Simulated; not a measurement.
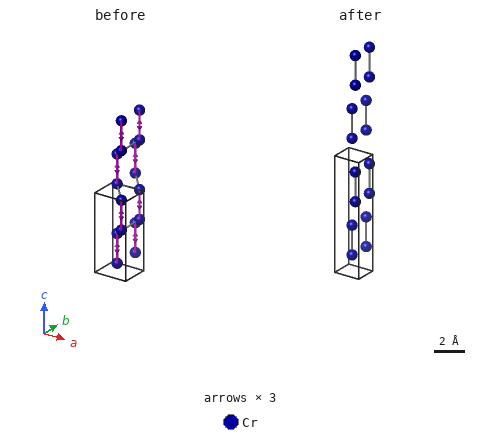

The structure of crystalline Cr (built on the lonsdaleite_194 type) (coarse preliminary run) before (left) and after (right) a relaxation, at one scale. The purple arrows give the displacements (the part carried along by the change of the cell is left out), magnified 3 times.

A ball-and-stick model of the cell of the calculation, repeated 1 × 2 × 2 with one cell outlined, seen slightly off an axis.

Case: lonsdaleite type (P6_3/mmc, No. 194).

These are results of DFT PBEsol, scalar-relativistic, plane waves, PAW, not measurements.

Input
```yaml
crystal:
  lattice:
    - [3.3400679813, 0.0, 0.0]
    - [-1.6700339906, 2.8925837222, 0.0]
    - [0.0, 0.0, 5.5111121691]
  atoms:
    - { symbol: Cr, position: [0.3333333333, 0.6666666667, 0.4375] }
    - { symbol: Cr, position: [0.6666666667, 0.3333333333, 0.9375] }
    - { symbol: Cr, position: [0.6666666667, 0.3333333333, 0.5625] }
    - { symbol: Cr, position: [0.3333333333, 0.6666666667, 0.0625] }
basis:
  ecutwfc: 420
kpoints:
  mp_grid: { grid: [6, 6, 4] }
hamiltonian:
  xc: pbesol
scf:
  occupations: { method: gaussian, width: 0.1 }
  lower_state_search: "off"
output:
  forces: true
  stress: true
  eigenvalues: true
relax:
  adjacent_minimum: "off"
  f_tol: 0.04
  max_steps: 70
  cell: { stress_tol: 0.4 }
```

### Describe what moved and what it gained.

After 19 accepted moves (24 points after the start) the energy has fallen by 6.873 eV per cell of the calculation. Largest force component: 0.67 eV/Å at the start, 0.011 eV/Å at the end. Pressure: 25.81 GPa at the start and 0.05 GPa at the end. The line search rejected the trial steps at points 12, 18 of the run. At 3 points the geometry stayed and the basis and grid were re-selected for the new cell (energy shift of 0.642 eV per cell of the calculation at most each time). The largest moves relative to the cell, 0.49 Å, are those of Cr1, Cr2, Cr3 and Cr4. Cr2 goes along −c. The volume changes by −12.3 %, with a = b 3.340 → 2.583 Å (−22.7 %), c 5.511 → 8.080 Å (+46.6 %). Among the contacts that change: Cr1–Cr1 3.340 → 2.583 Å, Cr1–Cr3 2.048 → 2.480 Å, Cr1–Cr4 2.067 → 2.058 Å. The space group stays P6_3/mmc (No. 194).

The PBEsol cell relaxation behind this (4 atoms in its input) took 46 s (wall time) on one thread (processor not recorded). The program was a development build.
